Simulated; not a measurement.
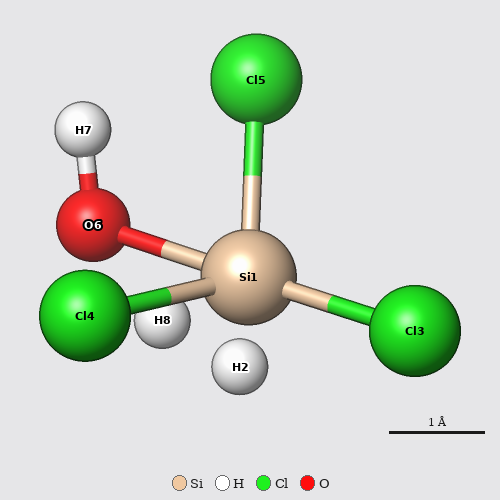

**Figure 1.** The structure as given in the input (ball-and-stick view, seen at a tilt; atoms are numbered from 1 in the order of the input).

## Run report: SiH3Cl3O, geometry relaxation (part 1 of 2)

- system: SiH3Cl3O
- method: RKS r2SCAN/6-31G*

The input holds or restrains some coordinates. It belongs to a series of runs on one base structure; here: pulled along the bonds that form and break, towards end B. Figures and captions count atoms from 1; the log counts them from 0 in places.

**Input**
```yaml
crystal:
  periodic: [false, false, false]
  atoms:
    - { symbol: Si, position_ang: [0.0, 0.0, 0.0] }
    - { symbol: H, position_ang: [0.0, 0.0, 1.81] }
    - { symbol: Cl, position_ang: [2.0086, 0.0, -0.7093] }
    - { symbol: Cl, position_ang: [-1.0032, 1.7381, -0.7093] }
    - { symbol: Cl, position_ang: [-1.0032, -1.7381, -0.7093] }
    - { symbol: O, position_ang: [-1.879, 0.0, 0.6243] }
    - { symbol: H, position_ang: [-2.4241, -0.6297, 0.053] }
    - { symbol: H, position_ang: [-0.9605, 0.0, 1.7351] }
basis:
  gaussian: { orbitals: "6-31G*" }
hamiltonian:
  xc: r2scan
relax:
  f_tol: 0.15
  max_steps: 25
  restrain:
    - { distance: [0, 5], at: 1.68, k: 30.0 }
    - { distance: [7, 1], at: 0.66, k: 30.0 }
    - { distance: [0, 1], at: 2.66, k: 30.0 }
    - { distance: [7, 5], at: 2.21, k: 30.0 }
output:
  orbitals: {}
```

Command:
```bash
dft run input.yaml --threads 4 --pin off --max-ram 5120MiB --backend cpu --events-out ev --progress --plain --runs-dir out
```

**What the program printed**
```
The last accepted step is kept in [file] (removed where the run ends without a failure and the disk answers)
Engine: dft, aarch64-unknown-linux-gnu
Functional definition: r2SCAN
  parameter k0 = 0.174
  parameter k1 = 0.065
  parameter a1 = 4.9479
  exchange = r2scan_x(k0 = k0, k1 = k1, a1 = a1)
  correlation = r2scan_c
1158 factors; their error is unknown
mean field evaluation 1: about -47528.2489 eV, gradient 5.7e1 eV
mean field evaluation 2: about -47399.9962 eV, gradient 1.9e2 eV
mean field evaluation 4: about -47533.9644 eV, gradient 1.3e1 eV
mean field evaluation 8: about -47534.4788 eV, gradient 2.4e-1 eV
mean field evaluation 16: about -47534.4132 eV, gradient 3.9e-4 eV
mean field -47534.41323747 eV, -1746.8574664946 hartree, gradient 3.0e-5 eV, S^2 0.000000; 0 other end points of the search recorded, 0 dependent functions left out
the calculation of the forces begins
reference -47534.41324585 eV, -1746.8574668026 hartree; 38, 38 occupied and 59, 59 virtual orbitals, 1158 factors
relax step   1: F+E_penalty+E_count = -47534.41323747 eV  Δ(F+E_penalty+E_count) = +0.000e0 eV  max|allowed force component| = 3.561e0 eV/Å  E_restraint = 22.43050891 eV  max|allowed force component, restraints' pulls added| = 2.383e1 eV/Å  Δτ_max = 0.0000 Å  (30 SCF iters, accepted)
  distance Si 0 - O 5 = 1.9800 Å
  distance H 7 - H 1 = 0.9634 Å
  distance Si 0 - H 1 = 1.8100 Å
  distance H 7 - O 5 = 1.4414 Å
these checks for a lower state are left out or cut short: starts, cluster_reference, orbital_swaps, neighbouring_geometries, increment
1158 factors; their error is unknown
mean field -47534.87167799 eV, -1746.8743138728 hartree, gradient 6.6e-5 eV, S^2 0.000000; 0 other end points of the search recorded, 0 dependent functions left out
[... from here on the field's lines of each further geometry are left out, up to the last ...]
relax step   2: F+E_penalty+E_count = -47534.87167799 eV  Δ(F+E_penalty+E_count) = -4.584e-1 eV  max|allowed force component| = 3.825e0 eV/Å  E_restraint = 8.51105988 eV  max|allowed force component, restraints' pulls added| = 1.404e1 eV/Å  Δτ_max = 0.1944 Å  (36 SCF iters, accepted)
relax step   3: F+E_penalty+E_count = -47535.85147059 eV  Δ(F+E_penalty+E_count) = -9.798e-1 eV  max|allowed force component| = 2.782e0 eV/Å  E_restraint = 1.56119971 eV  max|allowed force component, restraints' pulls added| = 6.775e0 eV/Å  Δτ_max = 0.1948 Å  (35 SCF iters, accepted)
relax step   4: F+E_penalty+E_count = -47537.54035621 eV  Δ(F+E_penalty+E_count) = -1.689e0 eV  max|allowed force component| = 2.174e0 eV/Å  E_restraint = 0.04069956 eV  max|allowed force component, restraints' pulls added| = 1.887e0 eV/Å  Δτ_max = 0.1949 Å  (35 SCF iters, accepted)
relax step   5: F+E_penalty+E_count = -47538.30386924 eV  Δ(F+E_penalty+E_count) = -7.635e-1 eV  max|allowed force component| = 1.428e0 eV/Å  E_restraint = 0.04501539 eV  max|allowed force component, restraints' pulls added| = 8.099e-1 eV/Å  Δτ_max = 0.1946 Å  (35 SCF iters, accepted)
relax step   6: F+E_penalty+E_count = -47538.75489302 eV  Δ(F+E_penalty+E_count) = -4.510e-1 eV  max|allowed force component| = 8.706e-1 eV/Å  E_restraint = 0.06611798 eV  max|allowed force component, restraints' pulls added| = 1.164e0 eV/Å  Δτ_max = 0.1951 Å  (28 SCF iters, accepted)
relax step   7: F+E_penalty+E_count = -47539.15115403 eV  Δ(F+E_penalty+E_count) = -3.963e-1 eV  max|allowed force component| = 7.805e-1 eV/Å  E_restraint = 0.06725787 eV  max|allowed force component, restraints' pulls added| = 1.234e0 eV/Å  Δτ_max = 0.1958 Å  (29 SCF iters, accepted)
relax step   8: F+E_penalty+E_count = -47539.43980011 eV  Δ(F+E_penalty+E_count) = -2.886e-1 eV  max|allowed force component| = 9.738e-1 eV/Å  E_restraint = 0.06039306 eV  max|allowed force component, restraints' pulls added| = 7.969e-1 eV/Å  Δτ_max = 0.1999 Å  (28 SCF iters, accepted)
relax step   9: F+E_penalty+E_count = -47539.57642056 eV  Δ(F+E_penalty+E_count) = -1.366e-1 eV  max|allowed force component| = 1.074e0 eV/Å  E_restraint = 0.05830383 eV  max|allowed force component, restraints' pulls added| = 4.791e-1 eV/Å  Δτ_max = 0.1999 Å  (28 SCF iters, accepted)
relax step  10: F+E_penalty+E_count = -47539.63277245 eV  Δ(F+E_penalty+E_count) = -5.635e-2 eV  max|allowed force component| = 1.138e0 eV/Å  E_restraint = 0.06149559 eV  max|allowed force component, restraints' pulls added| = 3.201e-1 eV/Å  Δτ_max = 0.2000 Å  (28 SCF iters, accepted)
relax step  11: F+E_penalty+E_count = -47539.69072134 eV  Δ(F+E_penalty+E_count) = -5.795e-2 eV  max|allowed force component| = 1.278e0 eV/Å  E_restraint = 0.09207193 eV  max|allowed force component, restraints' pulls added| = 9.588e-1 eV/Å  Δτ_max = 0.1951 Å  (28 SCF iters, accepted)
relax step  12: F+E_penalty+E_count = -47539.74311509 eV  Δ(F+E_penalty+E_count) = -5.239e-2 eV  max|allowed force component| = 1.308e0 eV/Å  E_restraint = 0.05473451 eV  max|allowed force component, restraints' pulls added| = 6.070e-1 eV/Å  Δτ_max = 0.1995 Å  (29 SCF iters, accepted)
relax step  13: F+E_penalty+E_count = -47539.82483268 eV  Δ(F+E_penalty+E_count) = -8.172e-2 eV  max|allowed force component| = 8.193e-1 eV/Å  E_restraint = 0.10473658 eV  max|allowed force component, restraints' pulls added| = 1.157e0 eV/Å  Δτ_max = 0.1953 Å  (29 SCF iters, accepted)
relax step  14: F+E_penalty+E_count = -47539.82560446 eV  Δ(F+E_penalty+E_count) = -7.718e-4 eV  max|allowed force component| = 1.471e0 eV/Å  E_restraint = 0.03837188 eV  max|allowed force component, restraints' pulls added| = 2.025e-1 eV/Å  Δτ_max = 0.1990 Å  (28 SCF iters, accepted)
the calculation of the forces begins
reference -47539.83431281 eV, -1747.0566873387 hartree; 38, 38 occupied and 59, 59 virtual orbitals, 1158 factors
relax step  15: F+E_penalty+E_count = -47539.83430406 eV  Δ(F+E_penalty+E_count) = -8.700e-3 eV  max|allowed force component| = 1.229e0 eV/Å  E_restraint = 0.04190591 eV  max|allowed force component, restraints' pulls added| = 1.468e-2 eV/Å  Δτ_max = 0.0692 Å  (29 SCF iters, accepted)
  distance Si 0 - O 5 = 1.6599 Å
  distance H 7 - H 1 = 0.7067 Å
  distance Si 0 - H 1 = 2.6721 Å
  distance H 7 - O 5 = 2.2179 Å
1158 factors; their error is unknown
mean field evaluation 128: about -47539.8947 eV, gradient 1.3e0 eV
```

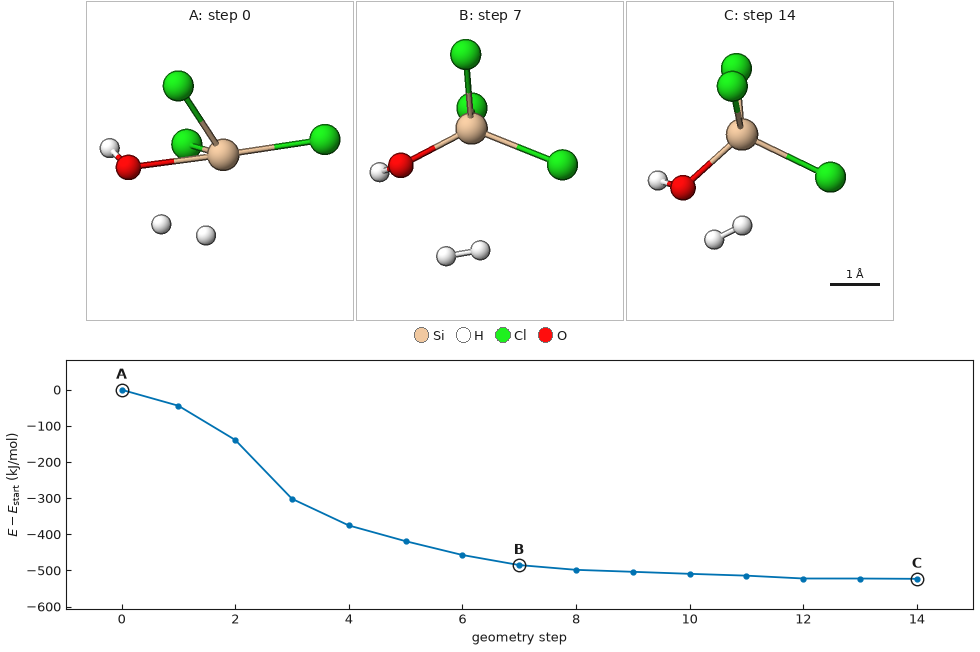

**Figure 2.** Frames of the restrained relaxation (ball-and-stick view, seen at a tilt) above the curves, on which the letters mark them (the first geometry is step 0 here and step 1 in the log).

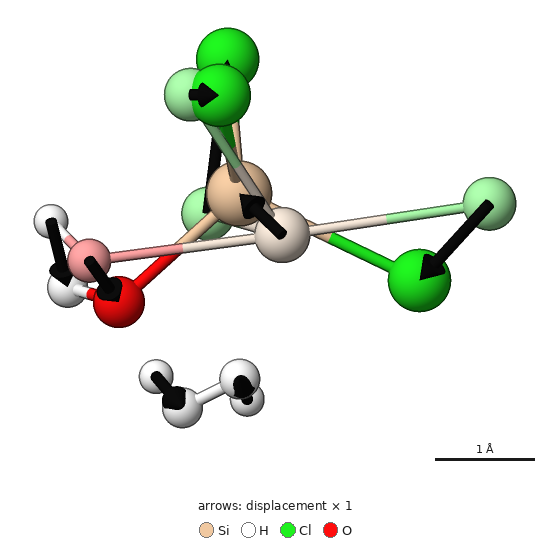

**Figure 3.** Start (faint) and end (solid) with the displacements as black arrows, at true length (ball-and-stick view, seen at a tilt). The two geometries are laid on each other by the best rigid fit. Over 14 geometry steps the energy falls by 523.1 kJ/mol. The largest force component goes from 3.6 to 1.2 eV/Å. The largest move after the best rigid fit is that of Cl5, 1.58 Å. By element the largest moves are Cl 1.58 Å, H 0.95 Å, O 0.77 Å, Si 0.71 Å. Among the contacts that change: Si1–O6 1.980 → 1.660 Å, H2–H8 0.963 → 0.707 Å, Si1–Cl3 2.130 → 2.037 Å, Si1–Cl5 2.128 → 2.054 Å. New bonds form: H2–H8 (0.96 → 0.71 Å). Among the angles that change: Cl3–Si1–O6 178.9° → 111.7°, Cl4–Si1–O6 70.0° → 111.2°, Cl5–Si1–O6 70.0° → 107.8°. (Atoms are counted from 1 in the order of the input.)

```
mean field -47539.83430406 eV, -1747.0566870171 hartree, gradient 9.4e-6 eV, S^2 0.000000; 1 other end points of the search recorded, 0 dependent functions left out
the calculation of the forces begins
reference -47539.83431281 eV, -1747.0566873387 hartree; 38, 38 occupied and 59, 59 virtual orbitals, 1158 factors
Total energy: -47539.83431281 eV, -1747.0566873387 hartree
Atom 0 at    -0.523843    -0.203403    -0.416553 Å, force    -0.481223    -0.309632     0.109326 eV/Å
Atom 1 at     0.000583     0.947652     1.937197 Å, force     1.228921     0.726901    -0.236329 eV/Å
Atom 2 at     1.357503    -0.789457     0.098883 Å, force     0.002411    -0.003236    -0.000073 eV/Å
Atom 3 at    -0.543592     1.800149    -0.775729 Å, force    -0.002367    -0.000675    -0.001384 eV/Å
Atom 4 at    -1.040019    -1.174606    -2.151717 Å, force    -0.000989    -0.003410    -0.010010 eV/Å
Atom 5 at    -1.634525    -0.616943     0.745647 Å, force     0.305912     0.021310    -0.573960 eV/Å
Atom 6 at    -2.294476    -1.258372     0.438313 Å, force    -0.006325    -0.001075    -0.007563 eV/Å
Atom 7 at    -0.583032     0.665279     2.218460 Å, force    -1.046341    -0.430183     0.719995 eV/Å
Dipole moment:    -0.295958    -0.214021     0.057209 e Å
```

**Trajectory as extended XYZ (Å, eV, eV/Å), 13 of the 15 frames kept, from step=1 to step=15**
```
8
Properties=species:S:1:pos:R:3:forces:R:3 step=1 energy=-47534.41324
Si    0.0000    0.0000    0.0000   -3.5608   0.6465  -0.4806
H     0.0000    0.0000    1.8100    0.4002   0.1189  -0.9648
Cl    2.0086    0.0000   -0.7093   -1.3323  -0.0786   0.8188
Cl   -1.0032    1.7381   -0.7093    2.5337   1.2156  -1.3276
Cl   -1.0032   -1.7381   -0.7093    2.9194  -2.2557  -1.9370
O    -1.8790    0.0000    0.6243   -0.2923   0.3065   2.9834
H    -2.4241   -0.6297    0.0530    0.4668   0.8397   1.8905
H    -0.9605    0.0000    1.7351   -1.1346  -0.7930  -0.9827
8
Properties=species:S:1:pos:R:3:forces:R:3 step=2 energy=-47534.87168
Si   -0.1078    0.0061   -0.1614   -3.8252   0.2095  -0.1932
H    -0.0340    0.0018    2.0014    0.3886   0.1104  -0.0915
Cl    1.9800   -0.0012   -0.6987   -1.8021  -0.0557   0.9683
Cl   -0.9767    1.7762   -0.7431    2.3548   1.9691  -1.6762
Cl   -0.9714   -1.7850   -0.7481    2.5802  -2.4655  -2.1091
O    -1.8946    0.0218    0.5261    0.2134  -0.0611   2.5147
H    -2.4360   -0.6393    0.0576   -0.0011   0.4020   0.6957
H    -0.8210   -0.0102    1.8606    0.0916  -0.1086  -0.1087
```

Cost: the r2SCAN/6-31G* relaxation behind this (8 atoms in its input) took 40 s on 4 threads of Arm Neoverse V1, with a peak memory of 0.18 GiB. The host was shared, so the time is rough. The program was a development build.
